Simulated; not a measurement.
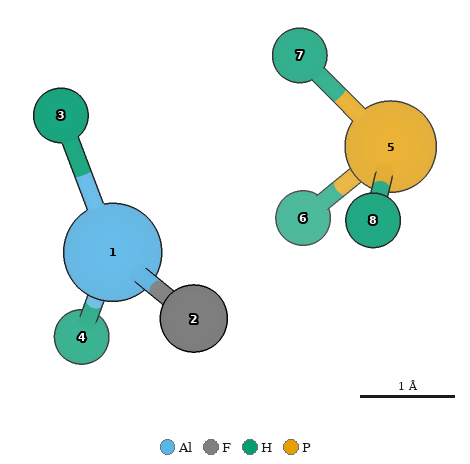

*The starting structure (ball-and-stick view, seen at a tilt; atoms are numbered from 1 in the order of the input). Sticks mark near contacts.*

Bond lengths as drawn: Al–F 1.68 Å, Al–H 1.59 Å and H–P 1.44 Å.

# Run report: AlPH₅F, nudged elastic band (part 1 of 2)

The run: nudged elastic band of AlPH₅F. Method and program: RKS BLYP-D4/6-31G*.

The run did not end well. One setting was made poor on purpose. It belongs to a series of runs on one base structure; here: band between the two ends.

The input
```yaml
crystal:
  periodic: [false, false, false]
  atoms:
    - { symbol: Al, position_ang: [0.030315, 0.102751, 0.0187] }
    - { symbol: F, position_ang: [-0.125105, 0.604905, 1.610825] }
    - { symbol: H, position_ang: [1.498503, 0.063955, -0.592187] }
    - { symbol: H, position_ang: [-1.311795, -0.143809, -0.798881] }
    - { symbol: P, position_ang: [0.211499, -3.138818, 1.172434] }
    - { symbol: H, position_ang: [-0.735159, -2.723081, 0.172504] }
    - { symbol: H, position_ang: [1.341766, -2.619562, 0.453458] }
    - { symbol: H, position_ang: [0.047478, -1.945942, 1.954746] }
basis:
  gaussian: { orbitals: "6-31G*" }
hamiltonian:
  xc: blyp
  dispersion: d4
neb:
  order_check: false
  images: 9
  f_tol: 0.05
  max_iterations: 60
  max_displacement: 0.02
  optimiser: fire
  final_atoms:
    - { symbol: Al, position_ang: [0.09270293, -0.3259802, -0.11983705] }
    - { symbol: F, position_ang: [-0.12040953, 0.06538059, 1.85273748] }
    - { symbol: H, position_ang: [1.48584149, 0.35400106, -0.48717923] }
    - { symbol: H, position_ang: [-1.31410283, 0.0945262, -0.73780891] }
    - { symbol: P, position_ang: [0.21139585, -2.53864021, 0.83033075] }
    - { symbol: H, position_ang: [-0.75946928, -3.35732388, 0.18890158] }
    - { symbol: H, position_ang: [1.40589394, -3.16518617, 0.37797066] }
    - { symbol: H, position_ang: [-0.04435056, -0.9263784, 2.08648373] }
  initial_path:
    images:
      - { positions_ang: [[0.030315, 0.102751, 0.0187], [-0.125105, 0.604905, 1.610825], [1.498503, 0.063955, -0.592187], [-1.311795, -0.143809, -0.798881], [0.211499, -3.138818, 1.172434], [-0.735159, -2.723081, 0.172504], [1.341766, -2.619562, 0.453458], [0.047478, -1.945942, 1.954746]] }
      - { positions_ang: [[0.02613112, 0.08202157, 0.0140909], [-0.09969873, 0.48505657, 1.69578606], [1.47144573, 0.0488176, -0.62962219], [-1.31717874, -0.1140624, -0.7969667], [0.18902071, -3.0000316, 1.10141733], [-0.7223427, -2.83144788, 0.12817459], [1.36260423, -2.6746106, 0.52687212], [0.04752039, -1.79534426, 1.9518469]] }
      - { positions_ang: [[0.02194723, 0.06129214, 0.00948181], [-0.07429247, 0.36520813, 1.78074712], [1.44438846, 0.0336802, -0.66705739], [-1.32256249, -0.0843158, -0.79505239], [0.16654243, -2.8612452, 1.03040065], [-0.7095264, -2.93981476, 0.08384517], [1.38344245, -2.72965919, 0.60028623], [0.04756279, -1.64474651, 1.9489478]] }
      - { positions_ang: [[0.01776335, 0.04056271, 0.00487271], [-0.0488862, 0.2453597, 1.86570818], [1.41733118, 0.0185428, -0.70449258], [-1.32794623, -0.05456921, -0.79313809], [0.14406414, -2.7224588, 0.95938398], [-0.6967101, -3.04818164, 0.03951576], [1.40428068, -2.78470779, 0.67370035], [0.04760518, -1.49414877, 1.9460487]] }
      - { positions_ang: [[0.01357946, 0.01983327, 0.00026361], [-0.02347994, 0.12551126, 1.95066924], [1.39027391, 0.0034054, -0.74192778], [-1.33332997, -0.02482261, -0.79122378], [0.12158585, -2.5836724, 0.8883673], [-0.6838938, -3.15654852, -0.00481365], [1.42511891, -2.83975638, 0.74711447], [0.04764758, -1.34355103, 1.9431496]] }
      - { positions_ang: [[0.00939558, -0.00089616, -0.00434549], [0.00192633, 0.00566283, 2.0356303], [1.36321664, -0.01173199, -0.77936297], [-1.33871371, 0.00492399, -0.78930948], [0.09910756, -2.444886, 0.81735063], [-0.6710775, -3.2649154, -0.04914306], [1.44595714, -2.89480498, 0.82052859], [0.04768997, -1.19295329, 1.9402505]] }
      - { positions_ang: [[0.02605705, -0.06591297, -0.0274438], [-0.02254084, 0.01760638, 1.99905173], [1.38774161, 0.06141462, -0.72092623], [-1.33379154, 0.02284443, -0.77900937], [0.12156522, -2.46363684, 0.81994665], [-0.68875586, -3.2833971, -0.00153414], [1.4379445, -2.94888121, 0.732017], [0.02928186, -1.13963831, 1.96949714]] }
      - { positions_ang: [[0.04271852, -0.13092977, -0.05054211], [-0.04700801, 0.02954993, 1.96247317], [1.41226658, 0.13456123, -0.66248948], [-1.32886936, 0.04076487, -0.76870925], [0.14402288, -2.48238768, 0.82254267], [-0.70643422, -3.3018788, 0.04607479], [1.42993186, -3.00295745, 0.64350541], [0.01087376, -1.08632333, 1.99874379]] }
      - { positions_ang: [[0.05937999, -0.19594658, -0.07364043], [-0.07147519, 0.04149349, 1.92589461], [1.43679155, 0.20770784, -0.60405273], [-1.32394719, 0.05868532, -0.75840914], [0.16648054, -2.50113852, 0.8251387], [-0.72411257, -3.32036049, 0.09368372], [1.42191922, -3.05703369, 0.55499383], [-0.00753435, -1.03300835, 2.02799044]] }
      - { positions_ang: [[0.07604146, -0.26096339, -0.09673874], [-0.09594236, 0.05343704, 1.88931604], [1.46131652, 0.28085445, -0.54561598], [-1.31902501, 0.07660576, -0.74810903], [0.1889382, -2.51988936, 0.82773472], [-0.74179093, -3.33884219, 0.14129265], [1.41390658, -3.11110993, 0.46648224], [-0.02594245, -0.97969337, 2.05723708]] }
      - { positions_ang: [[0.09270293, -0.3259802, -0.11983705], [-0.12040953, 0.06538059, 1.85273748], [1.48584149, 0.35400106, -0.48717923], [-1.31410283, 0.0945262, -0.73780891], [0.21139585, -2.53864021, 0.83033075], [-0.75946928, -3.35732388, 0.18890158], [1.40589394, -3.16518617, 0.37797066], [-0.04435056, -0.9263784, 2.08648373]] }
```

Launched with:
```bash
dft run input.yaml --threads 1 --pin off --max-ram 2048MiB --backend cpu --events-out ev --progress --plain --runs-dir out
```

Output
```
Engine: dft, x86_64-unknown-linux-gnu
Functional definition: BLYP
  parameter beta = 0.0042
  parameter a = 0.04918
  parameter b = 0.132
  parameter c = 0.2533
  parameter d = 0.349
  exchange = b88_x(beta = beta)
  correlation = lyp_c(a = a, b = b, c = c, d = d)
774 factors; their error is unknown
mean field evaluation 1: about -18680.3631 eV, gradient 4.0e1 eV
mean field evaluation 2: about -18664.9576 eV, gradient 1.1e2 eV
mean field evaluation 4: about -18683.3421 eV, gradient 3.3e0 eV
mean field evaluation 8: about -18683.3725 eV, gradient 5.1e-2 eV
mean field evaluation 16: about -18683.3454 eV, gradient 3.1e-5 eV
mean field -18683.34543906 eV, -686.6002808593 hartree, gradient 3.1e-5 eV, S^2 0.000000; 0 other end points of the search recorded, 0 dependent functions left out
the calculation of the forces begins
reference -18683.34580221 eV, -686.6002942044 hartree; 21, 21 occupied and 42, 42 virtual orbitals, 774 factors
774 factors; their error is unknown
mean field -18682.14708593 eV, -686.5562421940 hartree, gradient 3.5e-5 eV, S^2 0.000000; 0 other end points of the search recorded, 0 dependent functions left out
[... from here on the field's lines of each further geometry are left out, up to the last ...]
NEB iter   1: max|band force component| = 5.643e0 eV/Å  barrier→ = 2.1012 eV  barrier← = 0.9285 eV  Δτ_max = 0.0200 Å  (271 SCF iters)
NEB iter   2: max|band force component| = 4.622e0 eV/Å  barrier→ = 1.9879 eV  barrier← = 0.8152 eV  Δτ_max = 0.0200 Å  (224 SCF iters)
NEB iter   3: max|band force component| = 3.667e0 eV/Å  barrier→ = 1.9281 eV  barrier← = 0.7554 eV  Δτ_max = 0.0200 Å  (227 SCF iters)
NEB iter   4: max|band force component| = 2.770e0 eV/Å  barrier→ = 1.8820 eV  barrier← = 0.7094 eV  Δτ_max = 0.0200 Å  (234 SCF iters)
NEB iter   5: max|band force component| = 1.956e0 eV/Å  barrier→ = 1.8273 eV  barrier← = 0.6546 eV  Δτ_max = 0.0200 Å  (232 SCF iters)
NEB iter   6: max|band force component| = 1.306e0 eV/Å  barrier→ = 1.7599 eV  barrier← = 0.5872 eV  Δτ_max = 0.0200 Å  (239 SCF iters)
NEB iter   7: max|band force component| = 1.205e0 eV/Å  barrier→ = 1.6852 eV  barrier← = 0.5125 eV  Δτ_max = 0.0199 Å  (236 SCF iters)
NEB iter   8: max|band force component| = 1.098e0 eV/Å  barrier→ = 1.6192 eV  barrier← = 0.4466 eV  Δτ_max = 0.0200 Å  (233 SCF iters)
NEB iter   9: max|band force component| = 9.832e-1 eV/Å  barrier→ = 1.5587 eV  barrier← = 0.3860 eV  Δτ_max = 0.0166 Å  (233 SCF iters)
NEB iter  10: max|band force component| = 9.011e-1 eV/Å  barrier→ = 1.5106 eV  barrier← = 0.3380 eV  Δτ_max = 0.0200 Å  (228 SCF iters)
NEB iter  11: max|band force component| = 8.872e-1 eV/Å  barrier→ = 1.4548 eV  barrier← = 0.2821 eV  Δτ_max = 0.0148 Å  (228 SCF iters)
NEB iter  12: max|band force component| = 8.933e-1 eV/Å  barrier→ = 1.4146 eV  barrier← = 0.2419 eV  Δτ_max = 0.0200 Å  (222 SCF iters)
NEB iter  13: max|band force component| = 8.351e-1 eV/Å  barrier→ = 1.3814 eV  barrier← = 0.2088 eV  Δτ_max = 0.0137 Å  (227 SCF iters)
NEB iter  14: max|band force component| = 7.850e-1 eV/Å  barrier→ = 1.3638 eV  barrier← = 0.1911 eV  Δτ_max = 0.0200 Å  (211 SCF iters)
NEB iter  15: max|band force component| = 7.105e-1 eV/Å  barrier→ = 1.3381 eV  barrier← = 0.1654 eV  Δτ_max = 0.0116 Å  (228 SCF iters)
NEB iter  16: max|band force component| = 7.292e-1 eV/Å  barrier→ = 1.3219 eV  barrier← = 0.1492 eV  Δτ_max = 0.0200 Å  (209 SCF iters)
NEB iter  17: max|band force component| = 7.740e-1 eV/Å  barrier→ = 1.2941 eV  barrier← = 0.1214 eV  Δτ_max = 0.0120 Å  (228 SCF iters)
NEB iter  18: max|band force component| = 7.895e-1 eV/Å  barrier→ = 1.2871 eV  barrier← = 0.1144 eV  Δτ_max = 0.0200 Å  (204 SCF iters)
NEB iter  19: max|band force component| = 8.008e-1 eV/Å  barrier→ = 1.2786 eV  barrier← = 0.1059 eV  Δτ_max = 0.0122 Å  (220 SCF iters)
NEB iter  20: max|band force component| = 7.935e-1 eV/Å  barrier→ = 1.2739 eV  barrier← = 0.1012 eV  Δτ_max = 0.0200 Å  (205 SCF iters)
NEB iter  21: max|band force component| = 7.796e-1 eV/Å  barrier→ = 1.2664 eV  barrier← = 0.0937 eV  Δτ_max = 0.0116 Å  (219 SCF iters)
NEB iter  22: max|band force component| = 8.078e-1 eV/Å  barrier→ = 1.2621 eV  barrier← = 0.0894 eV  Δτ_max = 0.0200 Å  (207 SCF iters)
NEB iter  23: max|band force component| = 8.528e-1 eV/Å  barrier→ = 1.2550 eV  barrier← = 0.0823 eV  Δτ_max = 0.0126 Å  (217 SCF iters)
NEB iter  24: max|band force component| = 8.803e-1 eV/Å  barrier→ = 1.2510 eV  barrier← = 0.0784 eV  Δτ_max = 0.0200 Å  (203 SCF iters)
NEB iter  25: max|band force component| = 9.182e-1 eV/Å  barrier→ = 1.2449 eV  barrier← = 0.0723 eV  Δτ_max = 0.0135 Å  (211 SCF iters)
NEB iter  26: max|band force component| = 9.388e-1 eV/Å  barrier→ = 1.2412 eV  barrier← = 0.0685 eV  Δτ_max = 0.0200 Å  (196 SCF iters)
NEB iter  27: max|band force component| = 9.630e-1 eV/Å  barrier→ = 1.2357 eV  barrier← = 0.0631 eV  Δτ_max = 0.0141 Å  (212 SCF iters)
NEB iter  28: max|band force component| = 9.742e-1 eV/Å  barrier→ = 1.2321 eV  barrier← = 0.0594 eV  Δτ_max = 0.0200 Å  (195 SCF iters)
NEB iter  29: max|band force component| = 9.845e-1 eV/Å  barrier→ = 1.2270 eV  barrier← = 0.0544 eV  Δτ_max = 0.0144 Å  (208 SCF iters)
NEB iter  30: max|band force component| = 9.870e-1 eV/Å  barrier→ = 1.2234 eV  barrier← = 0.0508 eV  Δτ_max = 0.0200 Å  (196 SCF iters)
NEB iter  31: max|band force component| = 9.853e-1 eV/Å  barrier→ = 1.2184 eV  barrier← = 0.0458 eV  Δτ_max = 0.0144 Å  (207 SCF iters)
NEB iter  32: max|band force component| = 9.801e-1 eV/Å  barrier→ = 1.2148 eV  barrier← = 0.0421 eV  Δτ_max = 0.0200 Å  (194 SCF iters)
NEB iter  33: max|band force component| = 9.681e-1 eV/Å  barrier→ = 1.2096 eV  barrier← = 0.0369 eV  Δτ_max = 0.0141 Å  (207 SCF iters)
NEB iter  34: max|band force component| = 9.561e-1 eV/Å  barrier→ = 1.2059 eV  barrier← = 0.0332 eV  Δτ_max = 0.0200 Å  (196 SCF iters)
NEB iter  35: max|band force component| = 9.346e-1 eV/Å  barrier→ = 1.2047 eV  barrier← = 0.0321 eV  Δτ_max = 0.0136 Å  (211 SCF iters)
NEB iter  36: max|band force component| = 9.172e-1 eV/Å  barrier→ = 1.2040 eV  barrier← = 0.0313 eV  Δτ_max = 0.0200 Å  (196 SCF iters)
NEB iter  37: max|band force component| = 8.890e-1 eV/Å  barrier→ = 1.2030 eV  barrier← = 0.0303 eV  Δτ_max = 0.0129 Å  (211 SCF iters)
NEB iter  38: max|band force component| = 8.714e-1 eV/Å  barrier→ = 1.2024 eV  barrier← = 0.0297 eV  Δτ_max = 0.0200 Å  (195 SCF iters)
NEB iter  39: max|band force component| = 8.415e-1 eV/Å  barrier→ = 1.2015 eV  barrier← = 0.0288 eV  Δτ_max = 0.0122 Å  (212 SCF iters)
NEB iter  40: max|band force component| = 8.231e-1 eV/Å  barrier→ = 1.2010 eV  barrier← = 0.0283 eV  Δτ_max = 0.0200 Å  (195 SCF iters)
NEB iter  41: max|band force component| = 7.904e-1 eV/Å  barrier→ = 1.2001 eV  barrier← = 0.0274 eV  Δτ_max = 0.0115 Å  (208 SCF iters)
NEB iter  42: max|band force component| = 7.714e-1 eV/Å  barrier→ = 1.1997 eV  barrier← = 0.0270 eV  Δτ_max = 0.0200 Å  (191 SCF iters)
NEB iter  43: max|band force component| = 7.359e-1 eV/Å  barrier→ = 1.1988 eV  barrier← = 0.0262 eV  Δτ_max = 0.0107 Å  (210 SCF iters)
NEB iter  44: max|band force component| = 7.168e-1 eV/Å  barrier→ = 1.1984 eV  barrier← = 0.0258 eV  Δτ_max = 0.0200 Å  (191 SCF iters)
NEB iter  45: max|band force component| = 6.791e-1 eV/Å  barrier→ = 1.1976 eV  barrier← = 0.0250 eV  Δτ_max = 0.0099 Å  (214 SCF iters)
NEB iter  46: max|band force component| = 6.605e-1 eV/Å  barrier→ = 1.1972 eV  barrier← = 0.0246 eV  Δτ_max = 0.0195 Å  (193 SCF iters)
NEB iter  47: max|band force component| = 6.223e-1 eV/Å  barrier→ = 1.1965 eV  barrier← = 0.0238 eV  Δτ_max = 0.0200 Å  (217 SCF iters)
NEB iter  48: max|band force component| = 5.815e-1 eV/Å  barrier→ = 1.1956 eV  barrier← = 0.0229 eV  Δτ_max = 0.0085 Å  (217 SCF iters)
NEB iter  49: max|band force component| = 5.648e-1 eV/Å  barrier→ = 1.1952 eV  barrier← = 0.0226 eV  Δτ_max = 0.0168 Å  (190 SCF iters)
NEB iter  50: max|band force component| = 5.314e-1 eV/Å  barrier→ = 1.1944 eV  barrier← = 0.0217 eV  Δτ_max = 0.0200 Å  (218 SCF iters)
NEB iter  51: max|band force component| = 4.912e-1 eV/Å  barrier→ = 1.1934 eV  barrier← = 0.0207 eV  CI = image 8  Δτ_max = 0.0073 Å  (220 SCF iters)
NEB iter  52: max|band force component| = 4.774e-1 eV/Å  barrier→ = 1.1928 eV  barrier← = 0.0201 eV  CI = image 8  Δτ_max = 0.0145 Å  (189 SCF iters)
NEB iter  53: max|band force component| = 4.503e-1 eV/Å  barrier→ = 1.1917 eV  barrier← = 0.0191 eV  CI = image 8  Δτ_max = 0.0200 Å  (210 SCF iters)
NEB iter  54: max|band force component| = 4.129e-1 eV/Å  barrier→ = 1.1903 eV  barrier← = 0.0176 eV  CI = image 8  Δτ_max = 0.0063 Å  (214 SCF iters)
NEB iter  55: max|band force component| = 4.022e-1 eV/Å  barrier→ = 1.1898 eV  barrier← = 0.0171 eV  CI = image 8  Δτ_max = 0.0125 Å  (183 SCF iters)
NEB iter  56: max|band force component| = 3.823e-1 eV/Å  barrier→ = 1.1888 eV  barrier← = 0.0162 eV  CI = image 8  Δτ_max = 0.0183 Å  (208 SCF iters)
NEB iter  57: max|band force component| = 3.575e-1 eV/Å  barrier→ = 1.1875 eV  barrier← = 0.0148 eV  CI = image 8  Δτ_max = 0.0200 Å  (216 SCF iters)
NEB iter  58: max|band force component| = 3.320e-1 eV/Å  barrier→ = 1.1860 eV  barrier← = 0.0134 eV  CI = image 8  Δτ_max = 0.0050 Å  (219 SCF iters)
NEB iter  59: max|band force component| = 3.237e-1 eV/Å  barrier→ = 1.1857 eV  barrier← = 0.0130 eV  CI = image 8  Δτ_max = 0.0099 Å  (183 SCF iters)
the calculation of the forces begins
reference -18682.13105659 eV, -686.5556531263 hartree; 21, 21 occupied and 42, 42 virtual orbitals, 774 factors
these checks for a lower state are left out or cut short: starts, cluster_reference, orbital_swaps, neighbouring_geometries, increment
774 factors; their error is unknown
mean field -18682.14010607 eV, -686.5559856887 hartree, gradient 4.8e-5 eV, S^2 0.000000; 0 other end points of the search recorded, 0 dependent functions left out
the calculation of the forces begins
reference -18682.14046991 eV, -686.5559990597 hartree; 21, 21 occupied and 42, 42 virtual orbitals, 774 factors
NEB iter  60: max|band force component| = 3.083e-1 eV/Å  barrier→ = 1.1849 eV  barrier← = 0.0123 eV  CI = image 8  Δτ_max = 0.0146 Å  (193 SCF iters)
```

Run time: the BLYP-D4/6-31G* path search behind this (8 atoms in its input) lasted 17 min of wall time on one thread of Intel Xeon Platinum 8259CL (Skylake/Cascade Lake), with a peak memory of 0.13 GiB. The host was shared, so the time is rough. The program was a development build.
